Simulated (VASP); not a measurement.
**How uniaxial stress along [111] changes CdS (F-43m)**

How do the elastic response and the band edges of CdS follow uniaxial stress along [111]?

Main program and level: VASP 6.6.1; LDA; plane waves and PAW (Cd, S); cell typed or built by script, in the first sound run; inputs show where later runs differ.

**1. Starting point**

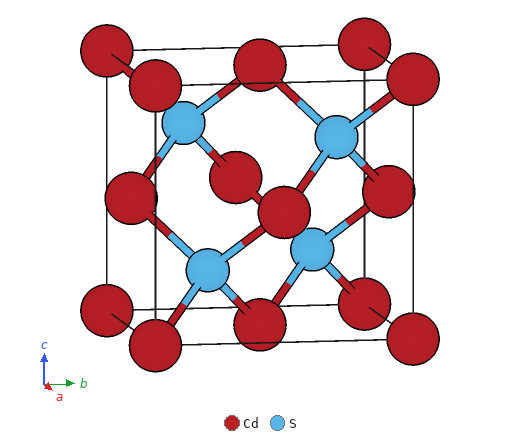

The cell as given, slightly off an axis (cadmium red, sulfur blue). This picture shows the conventional cell, with its axes. Bonds to atoms that aren't drawn are left out. Some periodic images of atoms are drawn too.

**2. Relax the crystal, LDA**

The series starts from the cell that this level prefers, so that zero strain is near zero stress.

This step took 2 runs in a row; the last is shown.

Level: LDA; plane waves and PAW (Cd, S); cell typed or built by script.

The input, INCAR:

```
SYSTEM = CdS
PREC = Accurate
ENCUT = 450
EDIFF = 1E-07
NELM = 120
ISMEAR = 0
SIGMA = 0.02
LREAL = .FALSE.
ALGO = Normal
GGA = CA
NBANDS = 15
LASPH = .TRUE.
LORBIT = 11
LWAVE = .FALSE.
LCHARG = .FALSE.
KPAR = 16
IBRION = 2
NSW = 40
ISIF = 3
EDIFFG = -0.005
POTIM = 0.4
```

The input, POSCAR:

```
CdS
1.0
    0.0000000000      2.8843989598      2.8843989598
    2.8843989598      0.0000000000      2.8843989598
    2.8843989598      2.8843989598      0.0000000000
Cd S
1 1
Direct
    0.0000000000      0.0000000000      0.0000000000
    0.2500000000      0.2500000000      0.2500000000
```

The input, KPOINTS:

```
Automatic mesh
0
Gamma
9 9 9
0 0 0
```

PAW data sets: Cd and S (LDA family, release 64).

Command:

```console
> mpirun -np 16 vasp_std
```

The program printed:

```text
[banner, memory and clock lines left out]
running   16 mpi-ranks, on    1 nodes
[...]
|                                                                             |
|           W    W    AA    RRRRR   N    N  II  N    N   GGGG   !!!           |
|           W    W   A  A   R    R  NN   N  II  NN   N  G    G  !!!           |
|           W    W  A    A  R    R  N N  N  II  N N  N  G       !!!           |
|           W WW W  AAAAAA  RRRRR   N  N N  II  N  N N  G  GGG   !            |
|           WW  WW  A    A  R   R   N   NN  II  N   NN  G    G                |
|           W    W  A    A  R    R  N    N  II  N    N   GGGG   !!!           |
|                                                                             |
|     For optimal performance we recommend to set                             |
|       NCORE = 2 up to number-of-cores-per-socket                            |
|     NCORE specifies how many cores store one orbital (NPAR=cpu/NCORE).      |
|     This setting can greatly improve the performance of VASP for DFT.       |
[...]
DAV:   4    -0.792118473961E+01   -0.23619E-01   -0.23617E-01  1323   0.402E+00
[...]
DAV:  12    -0.740676476970E+01    0.46261E-05   -0.18499E-05  1581   0.599E-02    0.643E-03
DAV:  13    -0.740676485035E+01   -0.80649E-07   -0.12593E-06  1197   0.930E-03    0.172E-03
DAV:  14    -0.740676485269E+01   -0.23401E-08   -0.26682E-08   728   0.146E-03
   1 F= -.74067649E+01 E0= -.74067649E+01  d E =-.740676E+01
[...]
N       E                     dE             d eps       ncg     rms          rms(c)
DAV:   1    -0.740683315260E+01   -0.68302E-04   -0.12254E-03  1120   0.453E-01    0.612E-02
DAV:   2    -0.740677354751E+01    0.59605E-04   -0.13797E-04  1246   0.186E-01    0.227E-02
DAV:   3    -0.740676808824E+01    0.54593E-05   -0.13229E-05  1323   0.417E-02    0.188E-02
DAV:   4    -0.740676744252E+01    0.64572E-06   -0.89516E-07  1127   0.937E-03    0.372E-03
DAV:   5    -0.740676738969E+01    0.52832E-07   -0.10868E-07   631   0.588E-03
   2 F= -.74067674E+01 E0= -.74067674E+01  d E =-.253700E-05
 trial-energy change:   -0.000003  1 .order   -0.000002   -0.000007    0.000002
 step:   0.7588(harm=  0.7588)  dis= 0.00000  next Energy=    -7.406767 (dE=-0.247E-05)
 reached required accuracy - stopping structural energy minimisation
```

It took 6.4 s on 16 MPI ranks of AMD EPYC 7R43, shared host; peak memory 2.2 GiB; 82 s of CPU time.

Lines that name or quote the potential files are left out of all logs, and their timing lines are given in words.

Parts of OUTCAR (step 2):

```text
  Total        0.0033728      0.0033728      0.0033728      0.0000000      0.0000000      0.0000000
  in kB        0.1126612      0.1126612      0.1126612      0.0000000      0.0000000      0.0000000
  external PRESSURE =       0.1126612 kB  Pullay stress =       0.0000000 kB

 POSITION                                       TOTAL-FORCE (eV/Angst)
 -----------------------------------------------------------------------------------
      5.76762      2.88381      2.88381        -0.000000      0.000000      0.000000
      1.44190      1.44190      1.44190         0.000000     -0.000000     -0.000000
 -----------------------------------------------------------------------------------
    total drift:                                0.000000      0.000000      0.000000

  FREE ENERGIE OF THE ION-ELECTRON SYSTEM (eV)
  ---------------------------------------------------
  free  energy   TOTEN  =        -7.4067673897 eV

  energy  without entropy=       -7.4067673897  energy(sigma->0) =       -7.40676739

 reached required accuracy - stopping structural energy minimisation

[... 3 further parts left out ...]
[key lines of the parts left out:]
E-fermi :   1.5849
```

This run gave:

* energy(sigma→0) of the program: -7.4068 eV
* stress, compression positive: 0.01 along [111], 0.01 across it (mean), GPa
* volume: 47.966 Å³
* ionic steps: 2

**3. Strain across the axis, LDA**

One member in full: the axis is strained by 2 %, and the two directions across it are strained alike until their mean stress is under 0.012 GPa or five steps are spent.

This step took 3 runs, each at a new trial strain with the atoms of the one before; the last is shown.

Level: LDA; plane waves and PAW (Cd, S); cell typed or built by script.

INCAR: that of step 2 with these lines changed.

```diff
@@ -15,7 +15,7 @@
 LCHARG = .FALSE.
-KPAR = 16
-IBRION = 2
-NSW = 40
-ISIF = 3
-EDIFFG = -0.005
-POTIM = 0.4
+KPAR = 4
+IBRION = 1
+NSW = 25
+ISIF = 2
+EDIFFG = -0.004
+POTIM = 0.3
```

The input, POSCAR:

```
CdS
1.0
    0.0506298000      2.9161696390      2.9161696390
    2.9161696390      0.0506298000      2.9161696390
    2.9161696390      2.9161696390      0.0506298000
Cd S
1 1
Direct
    0.0021715109      0.0021715109      0.0021715109
    0.2478284891      0.2478284891      0.2478284891
```

KPOINTS is that of step 2.

Command:

```console
> mpirun -np 4 vasp_std
```

The program printed:

```text
[banner, memory and clock lines left out]
running    4 mpi-ranks, on    1 nodes
[...]
LDA part: xc-table for (Slater(with rela. corr.)+CA(PZ))
 , standard interpolation
 POSCAR, INCAR and KPOINTS ok, starting setup
[...]
entering main loop
       N       E                     dE             d eps       ncg     rms          rms(c)
DAV:   1     0.994610583365E+02    0.99461E+02   -0.84310E+03  2630   0.980E+02
DAV:   2    -0.407286908377E+01   -0.10353E+03   -0.98088E+02  3096   0.256E+02
DAV:   3    -0.789470227175E+01   -0.38218E+01   -0.38153E+01  3173   0.516E+01
DAV:   4    -0.791830065015E+01   -0.23598E-01   -0.23596E-01  3215   0.396E+00
[...]
DAV:  12    -0.740268843061E+01    0.49505E-05   -0.18589E-05  3878   0.598E-02    0.638E-03
DAV:  13    -0.740268853531E+01   -0.10470E-06   -0.12855E-06  2963   0.901E-03    0.171E-03
DAV:  14    -0.740268853615E+01   -0.84356E-09   -0.21352E-08  2017   0.135E-03
   1 F= -.74026885E+01 E0= -.74026885E+01  d E =-.740269E+01
 BRION: g(F)=  0.472E-04 g(S)=  0.000E+00
[...]
DAV:   1    -0.740272119126E+01   -0.32656E-04   -0.75326E-03  2564   0.593E-01    0.197E-02
DAV:   2    -0.740272815107E+01   -0.69598E-05   -0.78807E-05  3075   0.656E-02    0.715E-03
DAV:   3    -0.740272800842E+01    0.14265E-06   -0.60526E-07  3187   0.667E-03    0.452E-03
DAV:   4    -0.740272795485E+01    0.53567E-07   -0.27816E-07  3012   0.334E-03
   2 F= -.74027280E+01 E0= -.74027280E+01  d E =-.394187E-04
 BRION: g(F)=  0.217E-04 g(S)=  0.000E+00 retain N=  1 mean eig= 3.10
 eig:   3.104
[...]
N       E                     dE             d eps       ncg     rms          rms(c)
DAV:   1    -0.740273174341E+01   -0.37350E-05   -0.33353E-02  2550   0.125E+00    0.416E-02
DAV:   2    -0.740276256184E+01   -0.30818E-04   -0.34948E-04  3068   0.138E-01    0.152E-02
DAV:   3    -0.740276193498E+01    0.62686E-06   -0.26856E-06  3194   0.140E-02    0.961E-03
DAV:   4    -0.740276170154E+01    0.23343E-06   -0.12156E-06  3096   0.700E-03    0.144E-03
DAV:   5    -0.740276169878E+01    0.27683E-08   -0.21408E-07  2543   0.314E-03
   3 F= -.74027617E+01 E0= -.74027617E+01  d E =-.337439E-04
 BRION: g(F)=  0.380E-08 g(S)=  0.000E+00 retain N=  1 mean eig= 3.15
 eig:   3.146
 reached required accuracy - stopping structural energy minimisation
```

Run time: 29 s. Hardware: 4 MPI ranks; peak memory 0.58 GiB.

OUTCAR, selected parts (step 3):

```text
  Total       -0.1515893     -0.1515893     -0.1515893     -0.1502347     -0.1502347     -0.1502347
  in kB       -5.0277033     -5.0277033     -5.0277033     -4.9827764     -4.9827764     -4.9827764
  external PRESSURE =      -5.0277033 kB  Pullay stress =       0.0000000 kB

 POSITION                                       TOTAL-FORCE (eV/Angst)
 -----------------------------------------------------------------------------------
      0.01129      0.01129      0.01129        -0.000148     -0.000148     -0.000148
      1.45945      1.45945      1.45945         0.000148      0.000148      0.000148
 -----------------------------------------------------------------------------------
    total drift:                               -0.000287     -0.000287     -0.000287

  FREE ENERGIE OF THE ION-ELECTRON SYSTEM (eV)
  ---------------------------------------------------
  free  energy   TOTEN  =        -7.4027616988 eV

  energy  without entropy=       -7.4027616988  energy(sigma->0) =       -7.40276170

[... 1 part as in an earlier step ...]

[... 3 further parts left out ...]
[key lines of the parts left out:]
E-fermi :   1.5436
```

This run gave:

| Property | Result |
| --- | --- |
| energy(sigma→0) of the program | -7.4028 eV |
| stress, compression positive | -1.50 along [111], 0.00 across it (mean), GPa |
| ionic steps | 3 |

**4. Band edges, HSE06**

Short lines in KPOINTS_OPT sample the zone centre along and across the axis, for masses, and the other valleys.

Level: HSE06; plane waves and PAW (Cd, S); cell typed or built by script.

The input, INCAR:

```
SYSTEM = CdS
PREC = Accurate
ENCUT = 450
EDIFF = 1E-06
NELM = 100
ISMEAR = 0
SIGMA = 0.02
LREAL = .FALSE.
ALGO = Normal
LHFCALC = .TRUE.
AEXX = 0.25
GGA = PE
HFSCREEN = 0.2
LASPH = .TRUE.
NBANDS = 14
PRECFOCK = Fast
LWAVE = .FALSE.
LCHARG = .FALSE.
KPAR = 4
```

The input, POSCAR:

```
CdS
1.0
    0.0506298000      2.9161696390      2.9161696390
    2.9161696390      0.0506298000      2.9161696390
    2.9161696390      2.9161696390      0.0506298000
Cd S
1 1
Direct
    0.0019198136      0.0019198136      0.0019198136
    0.2480801864      0.2480801864      0.2480801864
```

The input, KPOINTS:

```
Automatic mesh
0
Gamma
5 5 5
0 0 0
```

The input, KPOINTS_OPT:

```
Line mode
6
Line-mode
Reciprocal
  0.00000000   0.00000000   0.00000000
  0.02702876   0.02702876   0.02702876

  0.00000000   0.00000000   0.00000000
 -0.01612433   0.01612433   0.00000000

  0.31000000   0.31000000   0.00000000
  0.50000000   0.50000000   0.00000000

  0.00000000   0.31000000   0.31000000
  0.00000000   0.50000000   0.50000000

  0.45000000   0.45000000   0.45000000
  0.50000000   0.50000000   0.50000000

  0.45000000   0.00000000   0.00000000
  0.50000000   0.00000000   0.00000000

  0.42500000   0.42500000   0.00000000
  0.42540290   0.44820614   0.02320614

  0.50000000   0.50000000   0.50000000
  0.48387567   0.51612433   0.50000000
```

Command:

```console
> mpirun -np 4 vasp_std
```

The program printed:

```text
[banner, memory and clock lines left out]
running    4 mpi-ranks, on    1 nodes
[...]
|                                                                             |
|               ----> ADVICE to this user running VASP <----                  |
|                                                                             |
|     You enforced a specific xc type in the INCAR file but a different       |
|     [... a line on the potential file left out ...]
|     I HOPE YOU KNOW WHAT YOU ARE DOING!                                     |
|                                                                             |

 LDA part: xc-table for (Slater+PW92), standard interpolation
 found WAVECAR, reading the header
 POSCAR, INCAR and KPOINTS ok, starting setup
[...]
reading WAVECAR
 the WAVECAR file was read successfully
 initial charge from wavefunction
 entering main loop
       N       E                     dE             d eps       ncg     rms          rms(c)
DAV:   1    -0.764174030368E+01   -0.76417E+01   -0.11040E+00   532   0.128E+01    0.374E+00
DAV:   2    -0.762982537767E+01    0.11915E-01   -0.89595E-02   610   0.454E+00    0.218E+00
DAV:   3    -0.762202378848E+01    0.78016E-02   -0.16943E-02   646   0.168E+00    0.138E+00
DAV:   4    -0.762122620770E+01    0.79758E-03   -0.27126E-03   610   0.509E-01    0.875E-01
[...]
DAV:   8    -0.762104555265E+01    0.59030E-05   -0.44730E-06   574   0.157E-02    0.865E-02
DAV:   9    -0.762104441975E+01    0.11329E-05   -0.15465E-06   552   0.973E-03    0.473E-02
DAV:  10    -0.762104420592E+01    0.21383E-06   -0.66586E-07   416   0.653E-03
   1 F= -.76210442E+01 E0= -.76210442E+01  d E =-.351339E-11
 Start KPOINTS_OPT (optional k-point list driver)
k-point batch [1-19\48]
       N       E                     dE             ncg
DAV:   1     0.787797609236E+03   -0.28395E+04      540
DAV:   2    -0.178520644223E+04   -0.25730E+04      598
DAV:   3    -0.193668419745E+04   -0.15148E+03      610
DAV:   4    -0.193887381938E+04   -0.21896E+01      634
DAV:   5    -0.193889329200E+04   -0.19473E-01      700
DAV:   6    -0.193889361735E+04   -0.32535E-03      658
DAV:   7    -0.193889362631E+04   -0.89626E-05      664
DAV:   8    -0.193889362659E+04   -0.27948E-06      488
[...]
k-point batch [39-48\48]
       N       E                     dE             ncg
DAV:   1     0.461829936355E+04   -0.49071E+04      296
DAV:   2     0.335860255955E+04   -0.12597E+04      304
DAV:   3     0.329252780179E+04   -0.66075E+02      340
DAV:   4     0.329162780269E+04   -0.90000E+00      346
DAV:   5     0.329162064933E+04   -0.71534E-02      340
DAV:   6     0.329162054939E+04   -0.99945E-04      340
DAV:   7     0.329162054721E+04   -0.21839E-05      340
DAV:   8     0.329162054716E+04   -0.48707E-07      260
```

The job ended after 7.5 min (4 MPI ranks; peak memory 1.1 GiB; 30 min of CPU time).

From OUTCAR (step 4):

```text
  LATTYP: Found a trigonal (rhomboedric) cell.
 ALAT       =     4.1243974231
 COS(alpha) =     0.5172837847

 Subroutine GETGRP returns: Found  6 space group operations
 (whereof  6 operations were pure point group operations)

The static configuration has the point symmetry C_3v.

 Found     19 irreducible k-points:

   k-points           NKPTS =     19   k-points in BZ     NKDIM =    125   number of bands    NBANDS=     14

   dimension x,y,z NGX =    30 NGY =   30 NGZ =   30
   dimension x,y,z NGXF=    60 NGYF=   60 NGZF=   60

   ENCUT  =  450.0 eV  33.07 Ry    5.75 a.u.   7.13  7.13  7.13*2*pi/ulx,y,z

   NELECT =      18.0000    total number of electrons

  exchange ACFDT corr.  =         0.00000000  see jH, gK, PRB 81, 115126

 E-fermi :   1.0783

 k-point     1 :       0.0000    0.0000    0.0000
  band No.  band energies     occupation
    ...
      5      -7.4950      2.00000
      6      -7.4950      2.00000
      7       0.8812      2.00000
      8       0.9940      2.00000
      9       0.9940      2.00000
     10       3.2059      0.00000
     11       8.4588      0.00000
     12       8.7975      0.00000
     13       8.7975      0.00000
     14      13.9075      0.00000

 k-point     2 :       0.2000    0.0000    0.0000
  band No.  band energies     occupation
    ...
      5      -7.4973      2.00000
      6      -7.4930      2.00000
      7      -1.0349      2.00000
      8       0.5725      2.00000
      9       0.6828      2.00000
     10       4.6012      0.00000
     11       8.3692      0.00000
     12       9.0012      0.00000
     13       9.1971      0.00000
     14      12.7015      0.00000

 POSITION                                       TOTAL-FORCE (eV/Angst)
 -----------------------------------------------------------------------------------
      0.01129      0.01129      0.01129         0.008774      0.008774      0.008774
      1.45945      1.45945      1.45945        -0.008774     -0.008774     -0.008774
 -----------------------------------------------------------------------------------
    total drift:                               -0.000249     -0.000214     -0.000245

  FREE ENERGIE OF THE ION-ELECTRON SYSTEM (eV)
  ---------------------------------------------------
  free  energy   TOTEN  =        -7.6210442059 eV

  energy  without entropy=       -7.6210442059  energy(sigma->0) =       -7.62104421

[... 1 part as in an earlier step ...]

[... 7 further parts left out ...]
```

This run gave:

| Quantity | Value |
| --- | --- |
| energy(sigma→0) of the program | -7.6210 eV |

**5. The table**

Hybrid runs start from orbitals of a short LDA run, not shown.

Runs beyond LDA use the data sets made with LDA; this shifts their levels slightly, and their total energies have another zero.

The other members went through these steps as far as the tables show, with the same cutoff and, step by step, the same mesh; 42 runs are not shown. The session took 5.9 core hours (wall time by ranks) on a shared machine.

| strain along the axis (%) | strain across the axis (%) | stress along the axis, tension positive (GPa) | energy above the unstrained row (meV/atom) | gap on the mesh, LDA (eV) |
| --- | --- | --- | --- | --- |
| -2.000 | 0.656 | -1.404 | 2.328 | 0.909 |
| -1.500 | 0.491 | -1.064 | 1.354 | 0.923 |
| -1.000 | 0.326 | -0.716 | 0.637 | 0.937 |
| -0.500 | 0.166 | -0.361 | 0.191 | 0.951 |
| 0 | 0.000 | -0.007 | 0.000 | 0.965 |
| 0.500 | -0.158 | 0.360 | 0.083 | 0.952 |
| 1.000 | -0.320 | 0.733 | 0.455 | 0.937 |
| 1.500 | -0.477 | 1.114 | 1.092 | 0.922 |
| 2.000 | -0.633 | 1.499 | 1.998 | 0.905 |

Slopes at zero strain, from cubics through all rows: strain ratio -0.323, stress over strain 72 GPa.

Band edges at HSE06, counted from the valence-band top at Γ, with one row partly withheld:

| strain along the axis (%) | gap (eV) | conduction band at Γ (eV) | Δ or X valley along z (eV) | Δ or X valley along x (eV) | L valley along [111] (eV) | L valley along [-111] (eV) | second valence level below the top (eV) | third valence level below the top (eV) |
| --- | --- | --- | --- | --- | --- | --- | --- | --- |
| -2.000 | 2.219 | 2.219 | 4.309 | 4.309 | 3.959 | 4.190 | 0.098 | 0.098 |
| -1.500 | 2.234 | 2.234 | 4.337 | 4.337 | 4.015 | 4.188 | 0.075 | 0.075 |
| -1.000 | 2.248 | 2.248 | 4.364 | 4.364 | 4.071 | 4.186 | 0.051 | 0.051 |
| -0.500 | 2.262 | 2.262 | 4.388 | 4.388 | ? | 4.186 | 0.026 | 0.026 |
| 0 | 2.276 | 2.276 | 4.410 | 4.410 | 4.186 | 4.186 | 0.000 | 0.000 |
| 0.500 | 2.262 | 2.262 | 4.402 | 4.402 | 4.218 | 4.160 | 0.000 | 0.027 |
| 1.000 | 2.246 | 2.247 | 4.392 | 4.392 | 4.249 | 4.133 | 0.000 | 0.055 |
| 1.500 | 2.230 | 2.230 | 4.379 | 4.379 | 4.279 | 4.107 | 0.000 | 0.083 |
| 2.000 | 2.212 | 2.212 | 4.363 | 4.363 | 4.310 | 4.080 | 0.000 | 0.113 |

Conduction masses, in electron masses:

| strain along the axis (%) | conduction mass at Γ, along the axis | conduction mass at Γ, across it |
| --- | --- | --- |
| -2.000 | 0.180 | 0.167 |
| -1.500 | 0.179 | 0.168 |
| -1.000 | 0.176 | 0.169 |
| -0.500 | 0.174 | 0.170 |
| 0 | 0.172 | 0.172 |
| 0.500 | 0.168 | 0.171 |
| 1.000 | 0.166 | 0.173 |
| 1.500 | 0.163 | 0.174 |
| 2.000 | 0.160 | 0.175 |

**6. A fit to the known rows**

The quantity to fit is the splitting of the L valleys ([111] less [-111]) at HSE06: -0.231, -0.173, -0.116, 0.000, 0.058, 0.115, 0.172, 0.230 eV in the rows shown.

Fitting a parabola to the 8 known rows (d: strain along the axis less the strain across it, in %) gives E = 5.78e-5 d² + 0.08710 d + 6.03e-5 in eV; the residuals are 1.4e-4 eV r.m.s.

At d = -0.6656 this predicts -0.0579 eV.

**7. Prediction against calculation**

The calculation gives -0.0581 eV, so the prediction is 0.0002 eV too high.

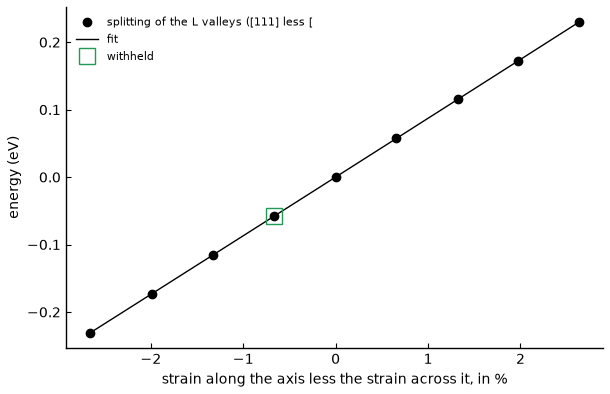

The rows, the fit and the withheld row.

The splitting is Ξu times 8/9 of d, with d as a fraction, so the linear term gives Ξu = 9.8 eV.

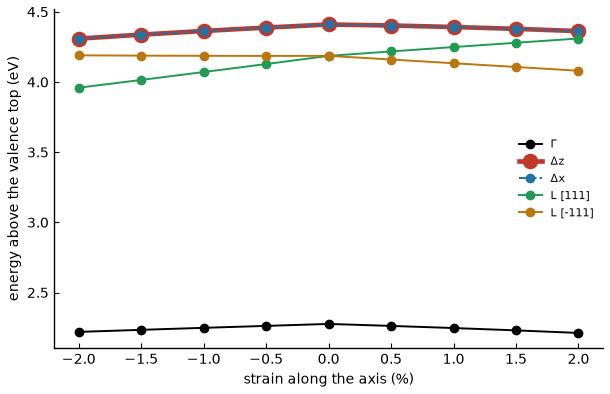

Conduction valleys at HSE06.

**8. Results**

| Quantity | Value |
| --- | --- |
| Poisson ratio | 0.323 |
| Young's modulus along the axis | 72 GPa |
| gap of the unstrained cell, HSE06 | 2.28 eV |
| shear deformation potential Ξu of the L valleys | 9.8 eV |
| error of the predicted row | 0.2 meV |

As a check, the curvature of the energy gives 73 GPa for the same modulus (energy per volume = E/2 × strain²), 1 % from the slope of the stress. At HSE06 the lowest conduction valley is Γ throughout, and the gap runs between 2.21 and 2.28 eV. Hole masses are left out throughout, since the top bands are degenerate or cross in many series; of conduction masses, those of the Γ, L and (for Si and Ge under (001) strain) Δ valleys are kept where they change by under an eighth between rows. HSE06 ran on a coarser mesh than the semilocal levels. Spin-orbit coupling is left out at HSE06, so the valence splittings there lack it. Δ or X levels are the lowest on their line, refined by a parabola unless they lie at X; the gap is read from all points sampled and can differ from the lowest valley by some meV, or by tens of meV where strain moves the valence top off Γ. Temperature, zero-point motion and excitons are left out.

[Lines on the potential files, build, host, timing and source positions are cut from VASP's logs without a mark.]

[Logs are printed without paths, hosts, clocks, repeated set-up lines and the standing remarks that a program may print on its own settings, such as how far it seeks lower states.]

[Hosts, paths, dates, database ids (printed as entryN), source tags and the programs' standing remarks are cut or masked in the printed files.]

[In band tables of VASP the shares of atoms and orbitals are scaled to a sum of 1 inside the atoms' spheres.]
